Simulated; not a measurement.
# Bands of BiCl₃ bilayer along high-symmetry lines in an electric field

BiCl₃ bilayer, with a = 6.961 Å in the plane. A PBE calculation by the program (a plane-wave cutoff of 420 eV and 12 × 12 × 1 k-points). The field stands at right angles to the layer. Each panel has its zero at its own valence-band top.

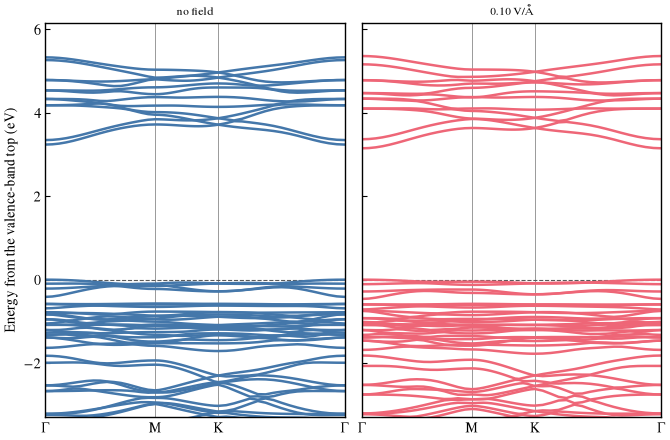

| field | gap on the path (eV) | smallest vertical gap (eV) | valence top | conduction bottom |
| --- | --- | --- | --- | --- |
| no field | 3.24 | 3.24 | Γ | Γ |
| 0.10 V/Å | 3.15 | 3.15 | Γ | Γ |

The gap on this path is largest with no field, 3.24 eV, and smallest with 0.10 V/Å, 3.15 eV. Gaps from PBE tend to fall short of measured ones, often by a third or more. Spin–orbit coupling is left out.

What the underlying runs cost (PBE-D3(BJ), BiCl3, 16 atoms, k-mesh 12×12×1, cutoff 420 eV), all on 4 threads of Arm Neoverse V1, shared host:

| run | wall time |
| --- | --- |
| SCF, bands and DOS | 3.6 min |
| SCF and bands (altered settings) | 3.4 min |
